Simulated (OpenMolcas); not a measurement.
**C6H12 (cis-4-Methyl-2-pentene), step by step**

Wanted: the energy (singlet C6H12, HF/ANO-R0), then a single-point energy (singlet C6H12, CASSCF(2,2)/ANO-R1), then the energy (singlet C6H12, CASPT2(2,2)/ANO-R1), then a single-point energy (singlet C6H12, CASPT2(2,2)/ANO-R1) of C6H12. 

The calculation is run with OpenMolcas 26.06.

## 1. The structure to begin with

C6H12: 18 atoms, total charge 0, spin state singlet. As SMILES, `C/C=C\C(C)C`. The coordinates come from a GFN2-xTB relaxation. This is one conformer, not always the lowest.

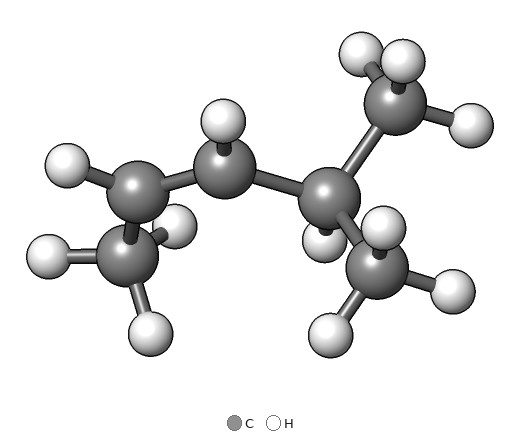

The structure, seen from a chosen angle (carbon grey, hydrogen white).

## 2. A single-point energy at HF/ANO-R0 (sfX2C) (run 1)

The input, step1.input:

```
* C6H12 Hartree-Fock
&GATEWAY
Coord
18
bohr
C      2.27449326    -3.60353764    -1.86500851
C      3.16449757    -1.33505371    -0.42010501
C      1.69946850     0.46392776     0.51598972
C     -1.12487837     0.60881307     0.31085995
C     -1.86117236     2.90611532    -1.28497597
C     -2.29558260     0.79901400     2.94678223
H      1.48437987    -3.04410312    -3.68237702
H      0.81305467    -4.61437105    -0.82821027
H      3.83225120    -4.89429618    -2.21271811
H      5.18756277    -1.19513839    -0.15762206
H      2.55436170     2.02521949     1.52430978
H     -1.84486403    -1.09180817    -0.61433107
H     -3.90513793     3.02873965    -1.46824161
H     -1.18026625     4.63589503    -0.40640450
H     -1.04135248     2.76769288    -3.16483772
H     -1.64152950     2.49865257     3.90118841
H     -1.76906711    -0.82858821     4.08666503
H     -4.34620001     0.87284560     2.81901784
Basis = ANO-R0
Group = NoSym
&SEWARD
&SCF
PrOrbitals = 0
```

Command:

```sh
$ export MOLCAS_MEM=1860
$ pymolcas step1.input > step1.log
```

The program printed:

```text
--- Start Module: gateway ---
[...]
--- Stop Module: gateway /rc=_RC_ALL_IS_WELL_ ---
--- Start Module: seward ---
[...]
      Basis functions           42
--- Stop Module: seward /rc=_RC_ALL_IS_WELL_ ---
[...]
--- Start Module: scf ---
[...]
       Convergence after  10 Iterations
[...]
::    Total SCF energy                               -233.2222899411
[...]
      Total spin, S                                     0.0000000000
[...]
      Total electronic charge=   48.000000
      Total            charge=   -0.000000
[...]
      Dipole Moment (debye):
      Origin of the operator (angstrom)=    0.1284   -0.0111    0.0141
                   X=  3.2300E-01               Y= -2.4219E-01               Z= -1.2810E-01           Total=  4.2355E-01
      Quadrupole Moment (debye*angstrom):
[...]
--- Stop Module: scf /rc=_RC_ALL_IS_WELL_ ---
[...]
```

It took 5.4 s on 1 thread of Arm Neoverse V1, shared host; peak memory 0.39 GiB.

## 3. The energy at CASSCF(2,2)/ANO-R1 (sfX2C, RICD fitting) (run 2)

The input, step2.input:

```
&GATEWAY
Coord
18
bohr
C      2.27449326    -3.60353764    -1.86500851
C      3.16449757    -1.33505371    -0.42010501
C      1.69946850     0.46392776     0.51598972
C     -1.12487837     0.60881307     0.31085995
C     -1.86117236     2.90611532    -1.28497597
C     -2.29558260     0.79901400     2.94678223
H      1.48437987    -3.04410312    -3.68237702
H      0.81305467    -4.61437105    -0.82821027
H      3.83225120    -4.89429618    -2.21271811
H      5.18756277    -1.19513839    -0.15762206
H      2.55436170     2.02521949     1.52430978
H     -1.84486403    -1.09180817    -0.61433107
H     -3.90513793     3.02873965    -1.46824161
H     -1.18026625     4.63589503    -0.40640450
H     -1.04135248     2.76769288    -3.16483772
H     -1.64152950     2.49865257     3.90118841
H     -1.76906711    -0.82858821     4.08666503
H     -4.34620001     0.87284560     2.81901784
Basis
ANO-R0
Group
NoSym
&SEWARD
&RASSCF
FileOrb
$CurrDir/step1.ScfOrb
Spin
1
Nactel
2 0 0
Inactive
23
Ras2
2
OrbListing
Nothing
>>> COPY $Project.RunFile RUNFIL1
>>> COPY $Project.RasOrb INPORB
&GATEWAY
Coord
18
bohr
C      2.27449326    -3.60353764    -1.86500851
C      3.16449757    -1.33505371    -0.42010501
C      1.69946850     0.46392776     0.51598972
C     -1.12487837     0.60881307     0.31085995
C     -1.86117236     2.90611532    -1.28497597
C     -2.29558260     0.79901400     2.94678223
H      1.48437987    -3.04410312    -3.68237702
H      0.81305467    -4.61437105    -0.82821027
H      3.83225120    -4.89429618    -2.21271811
H      5.18756277    -1.19513839    -0.15762206
H      2.55436170     2.02521949     1.52430978
H     -1.84486403    -1.09180817    -0.61433107
H     -3.90513793     3.02873965    -1.46824161
H     -1.18026625     4.63589503    -0.40640450
H     -1.04135248     2.76769288    -3.16483772
H     -1.64152950     2.49865257     3.90118841
H     -1.76906711    -0.82858821     4.08666503
H     -4.34620001     0.87284560     2.81901784
Basis
ANO-R1
Group
NoSym
RICD
&SEWARD
>>> COPY $Project.RunFile RUNFIL2
&EXPBAS
&RASSCF
FileOrb
$Project.ExpOrb
Spin
1
Nactel
2 0 0
Inactive
23
Ras2
2
OrbListing
Nothing
OrbAppear
Compact
```

Command:

```sh
$ export MOLCAS_MEM=1860
$ pymolcas step2.input > step2.log
```

The program printed:

```text
--- Start Module: gateway ---
[...]
      Basis functions           42
[...]
      Number of active orbitals                  2
[...]
      Spin quantum number                      0.0
[...]
      Active orbitals                            2
[...]
      Number of CSFs                             3
[...]
      Number of root(s) required                 1
[...]
      Convergence after 10 iterations
[...]
      printout of CI-coefficients larger than  0.05 for root  1
      energy=    -233.257108
      conf/sym  11     Coeff  Weight
             1  20   0.97405 0.94877
             3  02  -0.22634 0.05123
      Natural orbitals and occupation numbers for root  1
      sym 1:   1.897542   0.102458
      ************************************************************************************************************************
      *                                                    Final results                                                     *
[...]
::    RASSCF root number  1 Total energy:   -233.25710782
[...]
      Basis functions          144
[...]
      Convergence after 13 iterations
[...]
      Natural orbitals and occupation numbers for root  1
      sym 1:   1.919440   0.080560
      ************************************************************************************************************************
      *                                                    Final results                                                     *
[...]
::    RASSCF root number  1 Total energy:   -234.36110683
[...]
      Total electronic charge=   48.000000
      Total            charge=   -0.000000
[...]
      Dipole Moment (debye):
      Origin of the operator (angstrom)=    0.1284   -0.0111    0.0141
                   X= -1.2618E-01               Y= -1.6956E-01               Z= -1.2575E-01           Total=  2.4594E-01
      Quadrupole Moment (debye*angstrom):
[...]
```

Run time: 25 s. Hardware: 1 thread of Arm Neoverse V1, shared host; peak memory 0.39 GiB.

Run 3 isn't shown in full; the table further down has it.

## 4. The distorted shape: a single-point energy at CASPT2(2,2)/ANO-R1 (sfX2C, RICD fitting, ipea shift 0.25 Eh, pt2 variant SS) (run 4)

The input, step4.input:

```
* C6H12 CASPT2

&GATEWAY
 Coord
 18
 angstrom
 C        2.132865      -2.057883      -3.079201
 C        2.603835      -0.857453      -2.314591
 C        1.828575       0.094527      -1.819231
 C        0.333995       0.171197      -1.927781
 C       -0.055635       1.386877      -2.772261
 C       -1.214770       0.422820       1.559370
 H        1.714755      -1.761843      -4.040911
 H        1.359505      -2.592793      -2.530551
 H        2.957195      -2.740923      -3.263201
 H        3.674395      -0.783413      -2.175691
 H        2.280965       0.920727      -1.285651
 H       -0.047005      -0.728733      -2.417371
 H       -1.137255       1.451767      -2.869241
 H        0.304685       2.302237      -2.307341
 H        0.378195       1.313627      -3.767041
 H       -0.868660       1.322230       2.064420
 H       -0.936150      -0.438470       2.162570
 H       -2.299910       0.461890       1.491760
 Basis
 ANO-R1
 Group
 NoSym
 RICD

&SEWARD

&RASSCF
 FileOrb
 $CurrDir/step2.RasOrb
 Spin
 1
 Nactel
 2 0 0
 Inactive
 23
 Ras2
 2
 OrbListing
 Nothing
 OrbAppear
 Compact

&CASPT2
 Imaginary
 0.2
```

Command:

```sh
$ export MOLCAS_MEM=1860
$ pymolcas step4.input > step4.log
```

The program printed:

```text
--- Start Module: gateway ---
[...]
--- Stop Module: gateway /rc=_RC_ALL_IS_WELL_ ---
[...]
      Basis functions          144
[...]
--- Start Module: rasscf ---
[...]
      Number of active orbitals                  2
[...]
      Spin quantum number                      0.0
[...]
      Active orbitals                            2
[...]
      Number of CSFs                             3
[...]
      Number of root(s) required                 1
[...]
      Convergence after 17 iterations
[...]
      printout of CI-coefficients larger than  0.05 for root  1
      energy=    -234.093609
      conf/sym  11     Coeff  Weight
             1  20   0.98039 0.96116
             3  02  -0.19707 0.03884
      Natural orbitals and occupation numbers for root  1
      sym 1:   1.922324   0.077676
      ************************************************************************************************************************
      *                                                    Final results                                                     *
[...]
::    RASSCF root number  1 Total energy:   -234.09360916
[...]
      Total electronic charge=   48.000000
      Total            charge=   -0.000000
[...]
      Dipole Moment (debye):
      Origin of the operator (angstrom)=    0.8917   -0.1351   -1.7044
                   X=  1.3833E+00               Y= -2.8770E-01               Z= -2.4838E+00           Total=  2.8575E+00
      Quadrupole Moment (debye*angstrom):
[...]
--- Stop Module: rasscf /rc=_RC_ALL_IS_WELL_ ---
[...]
--- Start Module: caspt2 ---
[...]
      E2 (Variational):          -0.9115543078
      Total energy:            -235.0051634711
[...]
      Reference weight:           0.70537
[...]
::    CASPT2 Root  1     Total energy:   -235.00516347
[...]
--- Stop Module: caspt2 /rc=_RC_ALL_IS_WELL_ ---
[...]
```

Wall time 28 s (1 thread of Arm Neoverse V1, shared host); peak memory 0.17 GiB.

## 5. Overview of the runs

```
run                                                                         level  integral approximation      active rule       partner  energy (Eh)  dipole moment (D) of the reference  wall time
  1                                                             HF/ANO-R0 (sfX2C)                    none                –          base  -233.222290                                0.42      5.4 s
  2                                      CASSCF(2,2)/ANO-R1 (sfX2C, RICD fitting)                    RICD  frontier window          base  -234.361107                                0.25       25 s
  3  CASPT2(2,2)/ANO-R1 (sfX2C, RICD fitting, ipea shift 0.25 Eh, pt2 variant SS)                    RICD  frontier window          base  -235.206069                                0.25       19 s
  4  CASPT2(2,2)/ANO-R1 (sfX2C, RICD fitting, ipea shift 0.25 Eh, pt2 variant SS)                    RICD  frontier window  C4–C6 3.82 Å            –                                   –       28 s
```

## 6. Summary of results

| quantity | value |
| --- | --- |
| run 3, CASPT2(2,2)/ANO-R1: total energy | -235.20607 Eh |
| run 3, CASPT2(2,2)/ANO-R1: dipole moment (CASSCF density) | 0.25 D |

In run 1 the basis is minimal, so the values are rough. All runs together took 77 s, the longest 28 s. 1 of the 4 runs ended normally but are set aside, since settings or state are in doubt.
